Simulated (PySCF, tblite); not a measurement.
# C4H5Br2ClSi: geometry, infrared bands and NMR shifts

What infrared bands and NMR shifts should C4H5Br2ClSi (`CC#C[Si@](Cl)(Br)CBr`) show?

Programs: tblite 0.8.0 and PySCF 2.14.0, with density-fitted response routines of our own. Each step states its level of theory. These are calculated values for one molecule in the gas phase, unless marked as measured. Atoms are numbered from 0 throughout.

## 1. The molecule as given

13 atoms, charge 0, multiplicity 1; geometry from: force field or distance geometry start.

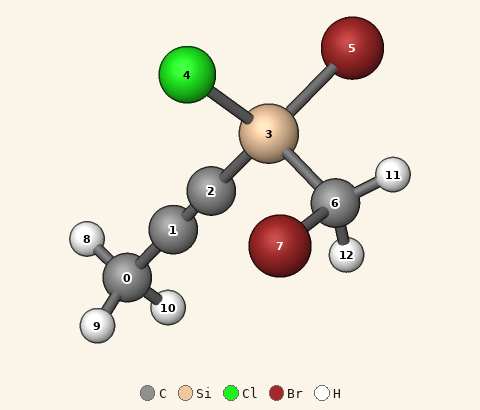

As it starts; carbon grey, silicon light orange, chlorine green, bromine red, hydrogen white, atoms numbered; sticks join atoms by distance.

## 2. Relaxing the molecule with GFN2-xTB

What the job is given:

```
{"job": {"kind": "relax", "xc": "GFN2-xTB", "basis": "xTB"}, "charge": 0, "multiplicity": 1}
C      2.683100     0.867000    -1.110100
C      1.407300     0.629400    -0.384800
C      0.382900     0.423900     0.208300
Si    -1.191900     0.106100     1.081600
Cl    -2.304400     1.864400     0.992200
Br    -0.810700    -0.552300     3.212600
C     -2.065800    -1.346900     0.269100
Br    -3.181500    -0.740900    -1.197100
H      3.201800     1.720400    -0.673400
H      2.437300     0.978700    -2.178700
H      3.355700    -0.027000    -1.036000
H     -2.653700    -1.958100     0.997800
H     -1.264600    -1.964200    -0.199300
```

Launch:

```
> OMP_NUM_THREADS=1 python probes_run.py task.json out
```

This one command runs all jobs of the session in turn.

Standard output:

```text
step      E/eV     max force
  0    -695.78042    2.055
  1    -695.86015    2.798
  2    -695.90970    1.509
  3    -695.94306    0.464
  4    -695.95864    0.244
  5    -695.96897    0.311
  6    -695.97419    0.204
  7    -695.97805    0.148
  8    -695.98094    0.140
  9    -695.98370    0.135
 10    -695.98585    0.111
 11    -695.98765    0.100
 12    -695.98918    0.105
 13    -695.99045    0.121
 14    -695.99147    0.098
 15    -695.99233    0.068
 16    -695.99308    0.075
 17    -695.99380    0.079
 18    -695.99464    0.093
 19    -695.99570    0.093
 20    -695.99697    0.110
 21    -695.99828    0.100
 22    -695.99947    0.118
 23    -696.00068    0.111
 24    -696.00218    0.135
 25    -696.00408    0.142
 26    -696.00604    0.113
 27    -696.00770    0.101
 28    -696.00905    0.087
 29    -696.01043    0.113
 30    -696.01215    0.145
 31    -696.01396    0.179
 32    -696.01547    0.162
 33    -696.01662    0.102
 34    -696.01740    0.073
 35    -696.01804    0.077
 36    -696.01869    0.081
 37    -696.01924    0.076
 38    -696.01967    0.056
 39    -696.02004    0.050
 40    -696.02043    0.052
 41    -696.02081    0.054
 42    -696.02133    0.055
 43    -696.02182    0.052
 44    -696.02222    0.055
 45    -696.02255    0.048
 46    -696.02287    0.045
 47    -696.02324    0.045
 48    -696.02377    0.059
 49    -696.02442    0.064
 50    -696.02499    0.063
 51    -696.02541    0.046
 52    -696.02571    0.045
 53    -696.02598    0.046
 54    -696.02643    0.070
 55    -696.02707    0.085
 56    -696.02818    0.098
 57    -696.02987    0.081
 58    -696.03066    0.069
 59    -696.03113    0.072
 60    -696.03162    0.055
 61    -696.03219    0.071
 62    -696.03314    0.064
 63    -696.03351    0.072
 64    -696.03408    0.062
 65    -696.03457    0.075
 66    -696.03511    0.055
 67    -696.03554    0.068
 68    -696.03586    0.050
 69    -696.03615    0.035
 70    -696.03632    0.039
 71    -696.03654    0.054
 72    -696.03676    0.057
 73    -696.03700    0.044
 74    -696.03718    0.026
 75    -696.03726    0.017
 76    -696.03729    0.016
 77    -696.03732    0.012
 78    -696.03735    0.011
 79    -696.03736    0.008
```

The steps of the relaxation: (not every step is listed)

```tsv
step	energy from step 0 (eV)	largest force (eV/Å)
0	0.0000	2.0549
1	-0.0797	2.7978
2	-0.1293	1.5090
3	-0.1626	0.4637
4	-0.1782	0.2439
5	-0.1885	0.3111
6	-0.1938	0.2038
7	-0.1976	0.1483
8	-0.2005	0.1399
14	-0.2111	0.0975
20	-0.2165	0.1103
26	-0.2256	0.1132
32	-0.2351	0.1616
38	-0.2392	0.0563
44	-0.2418	0.0547
50	-0.2446	0.0632
56	-0.2478	0.0981
62	-0.2527	0.0638
68	-0.2554	0.0505
74	-0.2568	0.0262
75	-0.2568	0.0171
76	-0.2569	0.0158
77	-0.2569	0.0124
78	-0.2569	0.0114
79	-0.2569	0.0083
```

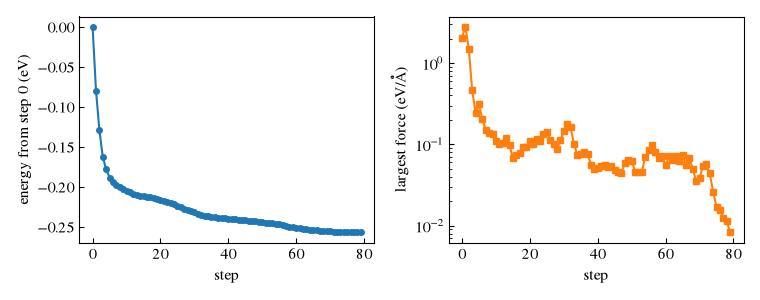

Energy and largest force along the relaxation.

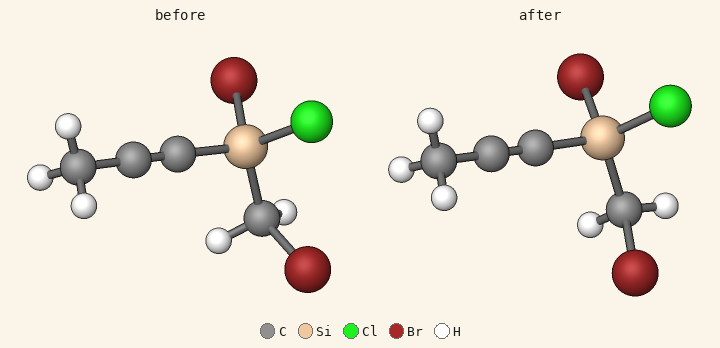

The geometry before (left) and after (right).

Distances of close pairs at the start and the end, largest changes first:

```tsv
bond	before (Å)	after (Å)	change (Å)
Si3–Cl4	2.083	2.012	-0.071
C0–C1	1.487	1.438	-0.049
C0–H10	1.121	1.089	-0.032
C6–H11	1.118	1.089	-0.029
Si3–C6	1.880	1.909	+0.028
C6–H12	1.115	1.088	-0.027
Si3–Br5	2.263	2.237	-0.026
C6–Br7	1.940	1.958	+0.018
```

The end geometry stands in the next job.

## 3. Infrared spectrum with GFN2-xTB

What the job is given:

```
{"job": {"kind": "ir", "xc": "GFN2-xTB", "basis": "xTB"}, "charge": 0, "multiplicity": 1}
C      2.643289     0.894025    -1.148671
C      1.425916     0.635591    -0.428884
C      0.402929     0.419102     0.173601
Si    -1.144759     0.105416     1.104510
Cl    -2.295980     1.744536     1.295445
Br    -0.567186    -0.682590     3.116825
C     -2.133130    -1.321631     0.311140
Br    -2.537813    -0.934637    -1.564795
H      3.129033     1.780968    -0.743467
H      2.422321     1.057116    -2.202969
H      3.317466     0.043938    -1.051452
H     -3.089970    -1.485008     0.804316
H     -1.576503    -2.256339     0.316671
```

Standard output:

```text
mode    cm-1     km/mol
  1     -30.0      0.01
  2      25.2      2.47
  3      49.0      4.26
  4      51.5      2.03
  5      87.3      6.69
  6     104.5      4.60
  7     145.8      3.14
  8     161.4      5.11
  9     212.7     32.02
 10     235.7     36.34
 11     321.6      4.03
 12     324.0      6.12
 13     377.8     34.45
 14     494.2     31.32
 15     564.1     97.53
 16     600.3    121.75
 17     719.0    115.51
 18     746.5    107.77
 19    1007.3      7.01
 20    1007.5      6.09
 21    1082.2     12.87
 22    1126.1      4.89
 23    1185.1      5.24
 24    1377.4     11.65
 25    1419.8     22.87
 26    1430.4     10.71
 27    1431.2      9.77
 28    2314.2    390.09
 29    2991.5     12.97
 30    3003.9     11.06
 31    3012.8      6.71
 32    3013.4      5.91
 33    3017.7      5.58
```

Which atoms move in the most intense modes:

```tsv
cm⁻¹	km/mol	atoms
213	32.0	C2 45 %, C1 19 %, Br5 15 %
236	36.3	C2 27 %, C1 19 %, Cl4 12 %, Si3 11 %
378	34.5	Si3 39 %, Cl4 17 %, C6 13 %, Br5 10 %
564	97.5	C6 58 %, Si3 18 %
600	121.8	Si3 43 %, C0 18 %, C6 15 %
719	115.5	H12 34 %, H11 27 %, C6 27 %, Si3 11 %
746	107.8	C6 49 %, Si3 33 %, H11 10 %
2314	390.1	C1 53 %, C2 46 %
```

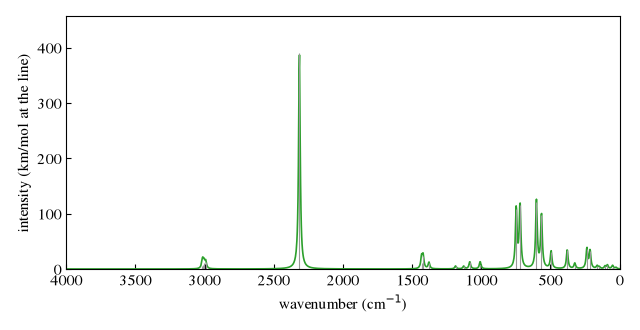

The infrared spectrum from these modes, unscaled. Lines are broadened to a width of 14 cm⁻¹ (Lorentzian).

## 4. NMR shieldings: PBE0/pcSseg-1

Same as in step 3 but for these lines:

```diff
@@ -1,2 +1,2 @@
-{"job": {"kind": "ir", "xc": "GFN2-xTB", "basis": "xTB"}, "charge": 0, "multiplicity": 1}
+{"job": {"kind": "nmr", "xc": "PBE0", "basis": "pcSseg-1"}, "charge": 0, "multiplicity": 1}
 C      2.643289     0.894025    -1.148671
```

With the program's defaults for keys left out, this is: GIAO PBE0/pcSseg-1 NMR shielding, non-relativistic, gas phase.

Standard output:

```text
coarse grid: 60472 points
cycle   1  E = -6051.7790248581  dE = -1.518e+00  |g| = 1.049e+00  |ddm| = 4.074e+00
cycle   2  E = -6051.7834845779  dE = -4.460e-03  |g| = 6.406e-01  |ddm| = 1.137e+00
cycle   3  E = -6051.8411220195  dE = -5.764e-02  |g| = 1.845e-01  |ddm| = 7.898e-01
cycle   4  E = -6051.8493806722  dE = -8.259e-03  |g| = 5.245e-02  |ddm| = 2.469e-01
cycle   5  E = -6051.8498976653  dE = -5.170e-04  |g| = 1.429e-02  |ddm| = 5.366e-02
cycle   6  E = -6051.8499461086  dE = -4.844e-05  |g| = 4.990e-03  |ddm| = 1.530e-02
cycle   7  E = -6051.8499512498  dE = -5.141e-06  |g| = 1.951e-03  |ddm| = 5.292e-03
final grid: 121512 points
cycle   8  E = -6051.8498935839  dE =  3.627e-06  |g| = 4.273e-03  |ddm| = 6.276e-03
cycle   9  E = -6051.8498739607  dE =  1.962e-05  |g| = 9.751e-03  |ddm| = 1.079e-02
cycle  10  E = -6051.8498982023  dE = -2.424e-05  |g| = 5.771e-04  |ddm| = 7.429e-03
cycle  11  E = -6051.8498982890  dE = -8.672e-08  |g| = 4.913e-05  |ddm| = 5.153e-04
cycle  12  E = -6051.8498982896  dE = -6.085e-10  |g| = 1.020e-05  |ddm| = 6.798e-05
converged SCF energy = -6051.8498982896

GIAO shielding tensors (ppm)
atom      isotropic    diamagn.    paramagn.     s11        s22        s33       span
  0 C      181.357     251.957     -70.601    172.279    172.983    198.808     26.529
  1 C       69.966     273.730    -203.763    -24.858    -17.881    252.638    277.496
  2 C      103.005     258.693    -155.688     14.919     22.204    271.892    256.972
  3 Si     354.192     876.768    -522.576    326.318    355.393    380.865     54.547
  4 Cl     875.103    1147.165    -272.062    789.990    848.250    987.070    197.080
  5 Br    2408.360    3125.088    -716.728   2106.294   2309.782   2809.003    702.709
  6 C      152.866     252.381     -99.515    132.668    148.931    176.999     44.331
  7 Br    2416.465    3122.678    -706.213   2067.975   2128.235   3053.184    985.209
  8 H       29.508      26.684       2.824     24.204     27.746     36.575     12.371
  9 H       29.511      28.573       0.938     24.067     28.155     36.309     12.242
 10 H       29.568      28.301       1.267     24.317     27.848     36.538     12.220
 11 H       28.775      27.397       1.377     21.892     29.109     35.323     13.431
 12 H       28.769      30.434      -1.665     21.390     29.279     35.639     14.249
```

Wall time 42 s (1 thread of Arm Neoverse V2, shared host); peak memory 0.98 GiB.

Shifts follow as δ = σ(reference) − σ, with reference shieldings (ppm) from runs at the same level and on the same kind of geometry: 1H TMS 31.72, 13C TMS 186.9, 29Si TMS 349.2, 35Cl HCl 950, 79Br HBr 2622. The references are single molecules in the gas phase. Atoms listed in one row are averaged.

```tsv
atoms	environment	σ (ppm)	δ (ppm)	δ scaled to CDCl3
C1	alkyne carbon	70.0	117.0	112.2
C2	alkyne carbon	103.0	83.9	80.0
C6	sp3 CH2 bonded to Br and Si	152.9	34.1	16.5
C0	propargylic methyl carbon	181.4	5.6	3.5
H12	hydrogen on an sp3 CH2 bonded to Br and Si	28.77	2.95	2.88
H11	hydrogen on an sp3 CH2 bonded to Br and Si	28.77	2.94	2.88
H8, H9, H10	hydrogen on a propargylic methyl carbon	29.53	2.19	2.17
Si3	silicon bonded to 2 C, Br, Cl	354.2	-5.0	–
Cl4	chlorine bonded to Si	875	75	–
Br5	bromine bonded to Si	2408	214	–
Br7	bromine bonded to C	2416	206	–
```

The scaled column applies a straight-line fit of computed shieldings to shifts measured in CDCl3, with any fitted terms for Cl, Br or S neighbours (root-mean-square error 0.16 ppm for H, 1.9 ppm for C).

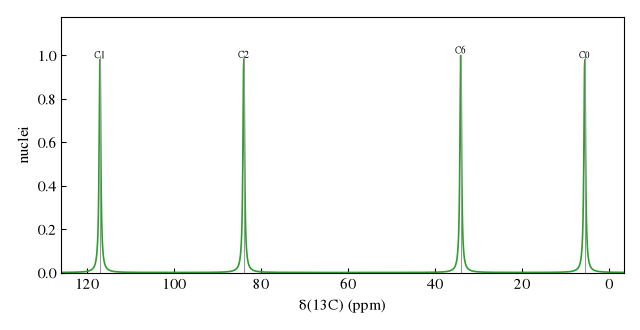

13C lines at the computed shifts, without couplings. Lines are broadened to a width of 0.45 ppm (Lorentzian).

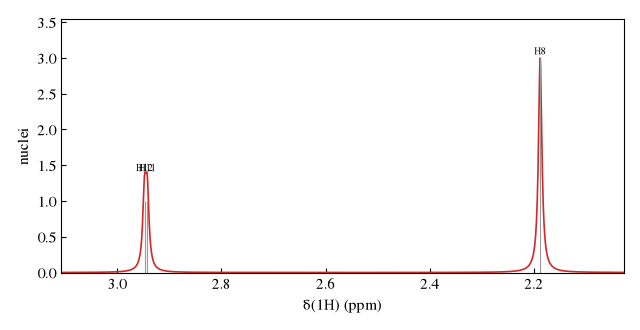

1H lines at the computed shifts, without couplings. Lines are broadened to a width of 0.01 ppm (Lorentzian).

The run also stored atomic charges by several schemes (e):

```tsv
atoms	Mulliken	IAO	Hirshfeld	ESP fit
C0	-0.16	-0.44	-0.09	-0.59
C1	-0.13	0.05	0.00	0.24
C2	-0.40	-0.41	-0.20	-0.30
Si3	1.08	1.03	0.36	0.26
Cl4	-0.25	-0.26	-0.09	-0.05
Br5	-0.35	-0.25	-0.11	-0.09
C6	-0.49	-0.59	-0.15	-0.63
Br7	-0.17	-0.04	-0.05	-0.03
```

ESP fit charges:

C0 -0.59; C1 0.24; C2 -0.30; Si3 0.26; Cl4 -0.05; Br5 -0.09; C6 -0.63; Br7 -0.03; H8 0.20; H9 0.21; H10 0.21; H11 0.28; H12 0.29

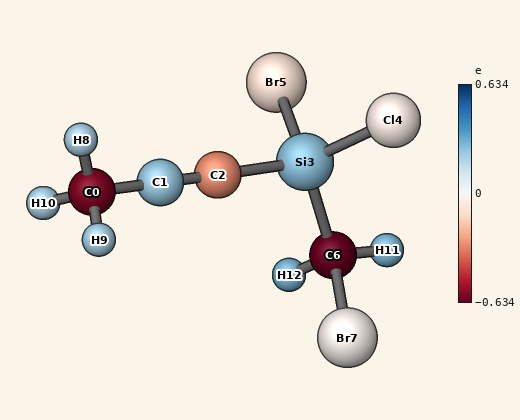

ESP fit charges, as colours on the atoms.

Mayer bond orders: C0–C1 1.19, C1–C2 2.54, C2–Si3 1.01, Si3–Cl4 1.07, Si3–Br5 0.92, Si3–C6 0.86, C6–Br7 0.99.

## 5. What came out

| quantity | value |
| --- | --- |
| strongest single infrared mode (GFN2-xTB) | 2314 cm⁻¹, 390 km/mol |
| zero-point energy (GFN2-xTB) | 48.1 kcal/mol |
| 13C shifts against TMS (PBE0/pcSseg-1) | 117.0, 83.9, 34.1, 5.6 ppm |
| 1H shifts against TMS (PBE0/pcSseg-1, means over atoms taken as alike) | 2.95, 2.94, 2.19 ppm |
| 29Si shifts against TMS (PBE0/pcSseg-1) | -5.0 ppm |
| 35Cl shifts against HCl (PBE0/pcSseg-1) | 75 ppm |
| 79Br shifts against HBr (PBE0/pcSseg-1) | 214, 206 ppm |

**Reading.** The optimisation took 79 steps and gained 0.257 eV; among the close pairs (by a distance rule), Si3–Cl4 changed most, from 2.083 to 2.012 Å. The lowest mode is imaginary (30i cm⁻¹), so the xTB geometry is not a minimum. The strongest single mode, at 2314 cm⁻¹, moves mainly C1 and C2. Unscaled tight-binding wavenumbers are off by several per cent, some by more. Its intensities can rank the bands wrongly. C6 stands next to heavy halogen, whose spin-orbit shielding this run leaves out, so the computed shift lies too far downfield, most of all for carbon beside Br or I. At PBE0/pcSseg-1: The largest span, 985 ppm, is at Br7, where the paramagnetic term is -706 ppm. Spin-orbit coupling is left out, which matters for shieldings and couplings at and beside the heavy atoms.
